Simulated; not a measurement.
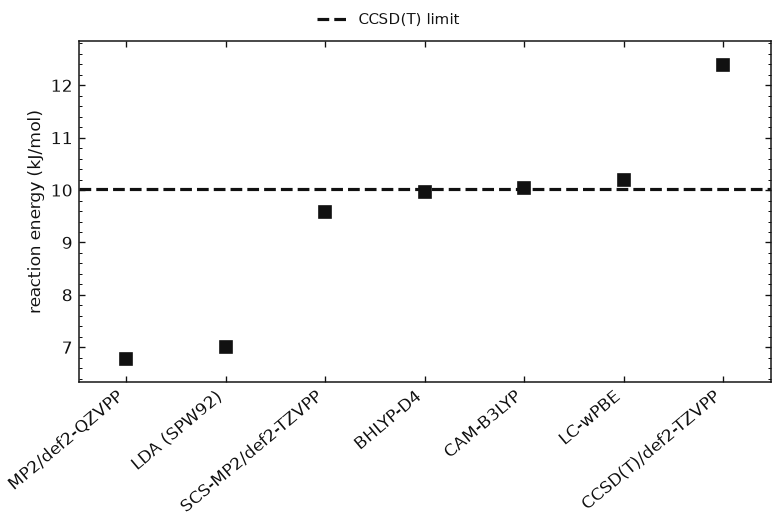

Electronic reaction energy of C₄H₈F₂ (CCC(F)CF) + H₂S₂ (SS) → CH₃FS₂ (FCSS) + C₃H₇F (CCCF) (SMILES in brackets) at several levels (functionals in def2-TZVPP unless a basis is named), isolated molecules at PBE0-D4 triple-zeta geometries, minima by their frequencies, no zero-point or thermal terms. The line is frozen-core CCSD(T) at the basis limit (MP2 extrapolated from triple and quadruple zeta, plus CCSD(T) less MP2 in a smaller set). No dispersion term is added to CAM-B3LYP and LC-wPBE. The distance of MP2/def2-QZVPP, SCS-MP2/def2-TZVPP and CCSD(T)/def2-TZVPP to the limit includes basis error.

> What range do the values span, the line included?

From 6.8 kJ/mol (MP2/def2-QZVPP) to 12.4 kJ/mol (CCSD(T)/def2-TZVPP).

> Give the values.

| level | kJ/mol | less CCSD(T) limit |
| --- | --- | --- |
| MP2/def2-QZVPP | 6.8 | −3.3 |
| LDA (SPW92) | 7.0 | −3.0 |
| SCS-MP2/def2-TZVPP | 9.6 | −0.4 |
| BHLYP-D4 | 10.0 | −0.1 |
| CAM-B3LYP | 10.0 | 0.0 |
| LC-wPBE | 10.2 | 0.2 |
| CCSD(T)/def2-TZVPP | 12.4 | 2.4 |
| CCSD(T) limit | 10.0 | 0.0 |

Note: one conformer of each flexible molecule.
